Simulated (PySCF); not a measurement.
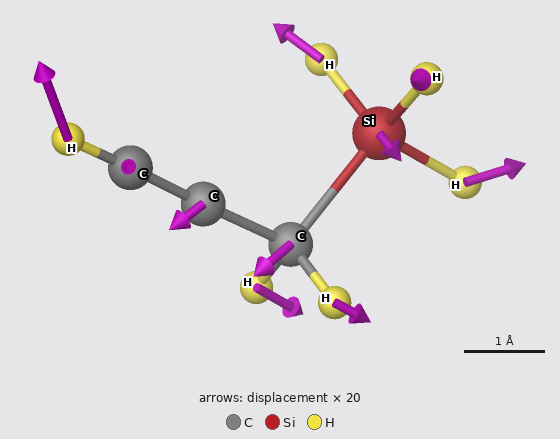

A relaxation of C₃H₆Si. The starting structure is drawn; purple arrows show the displacements, magnified 20 times. The two geometries are superimposed by the best rigid fit.

A ball-and-stick model, seen at a tilt.

The start comes from GFN2-xTB. Its atoms were then displaced at random by about 0.01 Å.

Computed with PBE0-D3(BJ)/def2-SVP geometry optimisation, gas phase in PySCF 2.14.0, density-fitted response routines. 

Which element moves most?

Answer. Hydrogen: up to 0.063 Å, against 0.036 Å for carbon.

Describe the change and its energy.

Answer. An H atom moves most after the best rigid fit: 0.063 Å. By element the largest moves are H 0.063 Å, C 0.036 Å, Si 0.023 Å. Some distances before and after: H–Si 1.437 → 1.492 Å, C–H 1.021 → 1.074 Å, C–Si 1.870 → 1.902 Å, H–Si 1.473 → 1.492 Å. Among the angles between lasting bonds that change: Si–C–H 112.1° → 108.5°, Si–C–H 111.3° → 108.4°, C–C–H 107.8° → 110.7°. After 5 geometry steps the energy has fallen by 3.51 kcal/mol. The run took 11 s on 1 thread of Arm Neoverse V2 (shared host).
